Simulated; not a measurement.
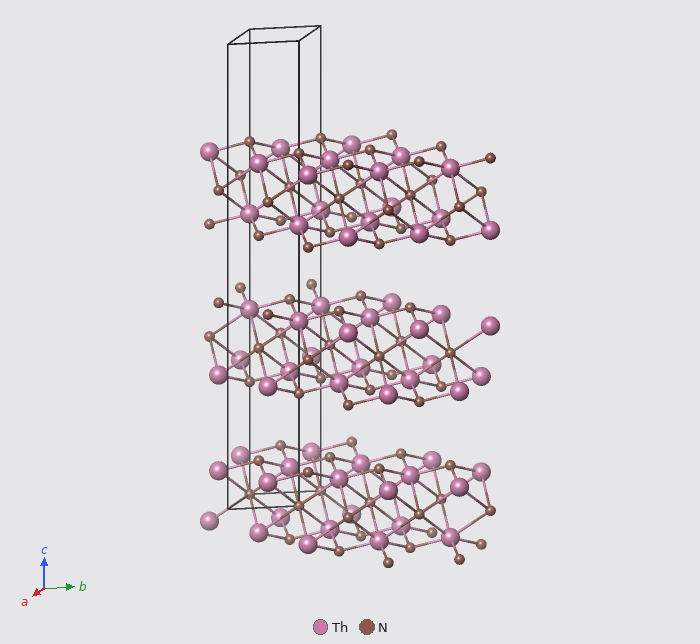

The compound is Th₂N₃ (space group R-3m, No. 166), taken as coordinates from a relaxation at fixed volume with DFT PBEsol, scalar-relativistic, plane waves, PAW; the starting structure was generated, so it need not be a known form of this composition.

Bonds are taken as N–Th below 3 Å; no other contact counts. Simplification: prune 0- and 1-connected atoms, fold 2-connected ones into links.

What kind of net remains, and which atoms are its nodes?

Answer. A trinodal (3,6,6)-connected, two-periodic (layers) net: N(6c) is a 3-connected node; Th is a 6-connected node; N(3a) is a 6-connected node, in the ratio 2:2:1.

How do the layers lie?

Answer. The layers lie parallel to (001).

How many nodes does the smallest cycle have?

Answer. Four.

Give the first four terms of the coordination sequence (nodes one, two, three … edges away).

Answer. N(6c): 3, 12, 19, 39; Th: 6, 12, 28, 24; N(3a): 6, 18, 18, 36.

The simplified net, drawn on the atoms' positions. Nodes are coloured by topological kind. One layer is drawn. Edges to nodes outside the piece are drawn as stubs.

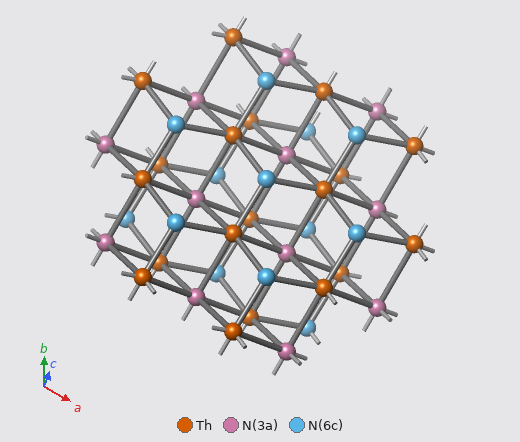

Time and hardware: the PBEsol fixed-volume relaxation behind this (5 atoms in its input) needed 28 s (wall time) on 4 threads (processor not recorded). The program was a development build.
